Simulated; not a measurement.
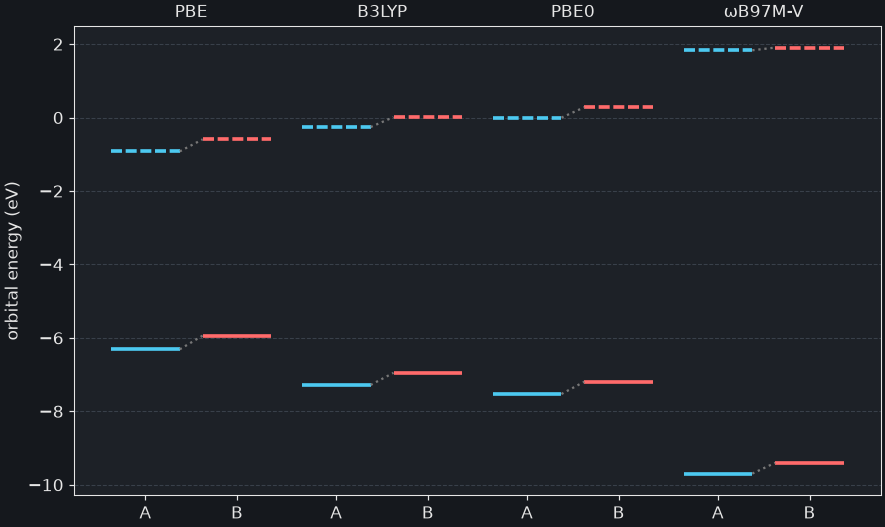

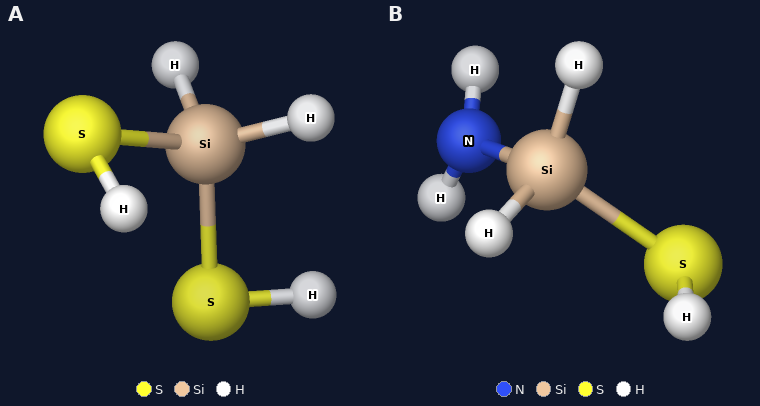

One change: A, SiH₄S₂ (SMILES S[SiH2]S), becomes B, SiNH₅S (SMILES N[SiH2]S). SH on Si is replaced by NH₂. HOMO (solid) and LUMO (dashed) computed in def2-TZVPP at PBE0-D4/def2-TZVP geometries, both minima by their frequencies, gas phase. Empty levels above zero depend strongly on the basis.

What does the change do to HOMO and LUMO?

Answer. PBE: the HOMO rises by 0.37 eV, the LUMO rises by 0.33 eV, and the separation goes from 5.39 to 5.34 eV. B3LYP: the HOMO rises by 0.33 eV, the LUMO rises by 0.27 eV, and the separation goes from 7.02 to 6.96 eV. PBE0: the HOMO rises by 0.34 eV, the LUMO rises by 0.28 eV, and the separation goes from 7.53 to 7.47 eV. ωB97M-V: the HOMO rises by 0.30 eV, the LUMO rises by 0.07 eV, and the separation goes from 11.53 to 11.31 eV.

Do the functionals agree on the effect?

Answer. They agree on the direction for both levels; the HOMO shift lies between 0.30 and 0.37 eV and the LUMO shift between 0.07 and 0.33 eV, while the separations themselves differ by up to 6.1 eV between functionals.
